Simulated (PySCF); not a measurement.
Input

```
{"job": {"kind": "nmr", "xc": "PBE0", "basis": "pcSseg-1"}, "charge": 0, "multiplicity": 1}
N      2.626584     2.677794     0.539792
C      2.417889     1.587094     0.242412
C      2.121489     0.283221    -0.081346
N      2.364842    -0.728095    -0.802204
C      1.279336    -0.891841     0.186927
C     -0.156150    -0.930339    -0.260568
C     -0.638004     0.197177    -1.191259
C     -1.828864     0.447803    -0.253933
C     -1.192212    -0.481242     0.790846
H      1.511936    -1.500431     1.057212
H     -0.376414    -1.922411    -0.662015
H      0.054334     1.039351    -1.230910
H     -0.877876    -0.100535    -2.209311
H     -1.975484     1.479423     0.057713
H     -2.766171     0.061798    -0.648064
H     -1.833013    -1.265387     1.186910
H     -0.739219     0.058647     1.620843
```

Run with:

```sh
OMP_NUM_THREADS=1 python probes_run.py task.json out
```

Geometry: GFN2-xTB.

Theory: PySCF 2.14.0, PBE0/pcSseg-1, SCF density, gas phase, non-relativistic.

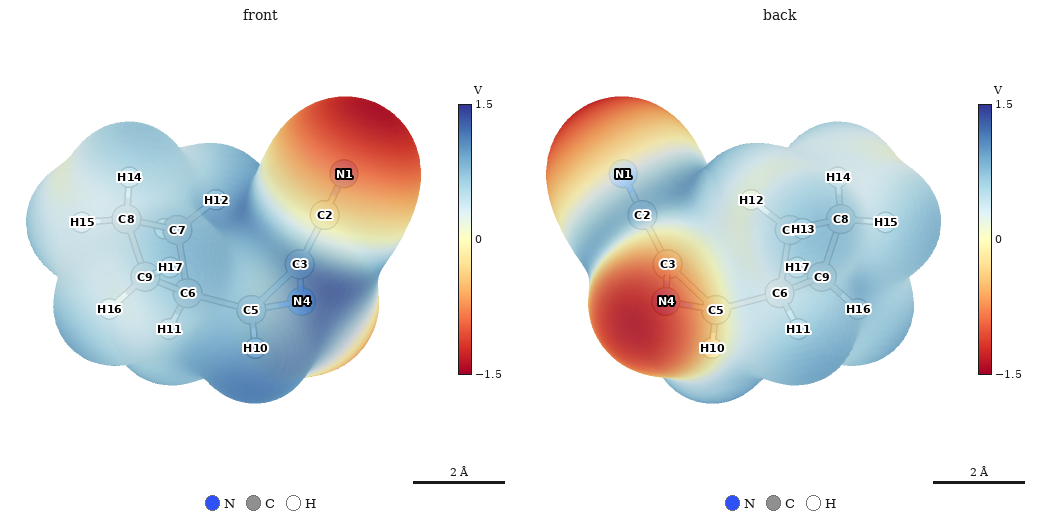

C₇H₈N₂. The electrostatic potential painted on the density surface at 0.002 e/bohr³, seen from the front and from behind; the colour scale runs from red (negative) to blue (positive).

> Where is the surface potential most negative and most positive?

The most negative region (about −1.4 V) lies over N1, the most positive (about +1.2 V) over C2, C3 and H10. N1 is a likely acceptor of a hydrogen bond.

> What dipole moment does the calculation give?

Its dipole moment is 3.15 D.

The PBE0/pcSseg-1 NMR shielding run behind this (17 atoms in its input) took 36 s of wall time on one thread (processor not recorded).
